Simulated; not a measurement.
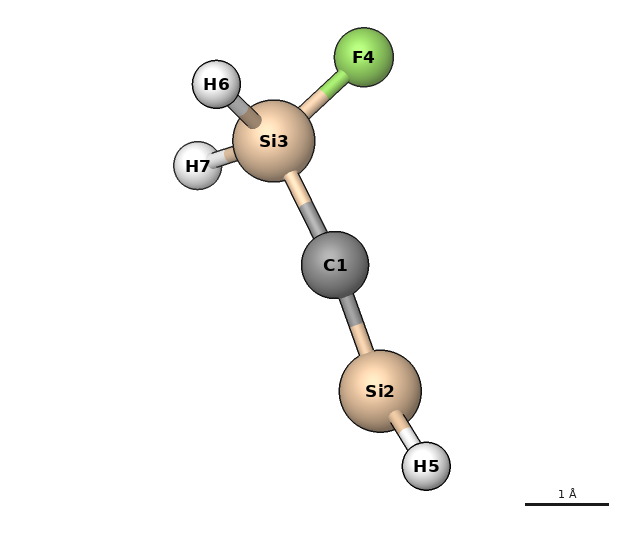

The view is orthographic, and the bar gives the scale. The geometry was computed by an optimisation with PBE0-D4/def2-TZVP. No frequency run is at hand to confirm it as a minimum.

Give an XYZ file in the frame of the picture: x to the right, y up, z towards the viewer, origin at the mean of the atomic positions.

```xyz
7
CH3FSi2
C    0.26  -0.50   0.34
Si   0.82  -2.03   0.25
Si  -0.48   1.02  -0.32
F    0.62   2.04  -0.89
H    1.38  -2.95   1.27
H   -1.18   1.71   0.79
H   -1.41   0.72  -1.44
```

Time and hardware: the PBE0-D4/def2-TZVP run behind this (7 atoms in its input) needed 19 s on 2 threads of Intel Xeon Platinum 8488C. The host was shared, so the time is rough. The program was a development build.
